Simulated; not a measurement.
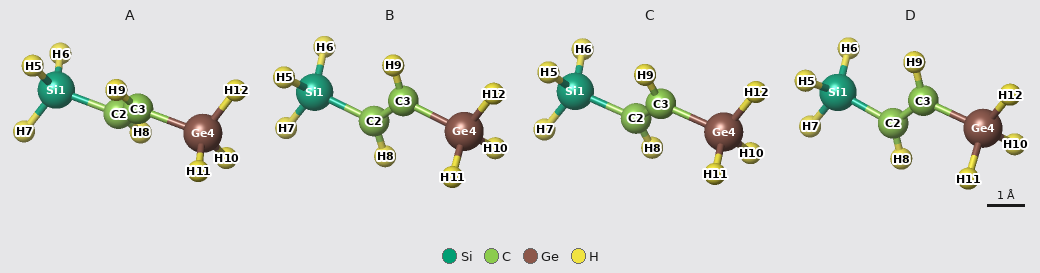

4 geometries from one relaxation of C2H8GeSi (coarse preliminary run), in shuffled order. Style: ball-and-stick. Shown at a tilt.

The start comes from a force field.

These are results of RKS PBE-D4/def2-SVP, not measurements. (force threshold 0.03 eV/Å; at most 200 steps)

Q: Order the frames from highest to lowest energy.

A: D, B, C, A. They are steps 0, 4, 7, 13, at +11.6 kcal/mol, +2.14 kcal/mol, +0.99 kcal/mol relative to the last. After 13 geometry steps the energy has fallen by 11.6 kcal/mol. The largest force component goes from 3.2 to 0.016 eV/Å. The largest move after the best rigid fit is that of H9, 1.11 Å. Largest moves by element: H 1.11 Å, C 0.36 Å, Ge 0.16 Å, Si 0.15 Å. Among the contacts that change: Ge4–H11 1.629 → 1.553 Å, Si1–C2 1.812 → 1.882 Å, Si1–H5 1.439 → 1.505 Å, C2–H8 1.043 → 1.108 Å. Bond angles that change, for instance: Si1–C2–C3 119.8° → 123.9°, H10–Ge4–H11 105.9° → 109.7°, C3–Ge4–H11 106.6° → 110.4°. Among other motions, groups turn about Si1–C2 by about 60°, C3–Ge4 by about 60°. The run took 13 s on 4 threads of Intel Xeon Platinum 8559C, on a shared host.
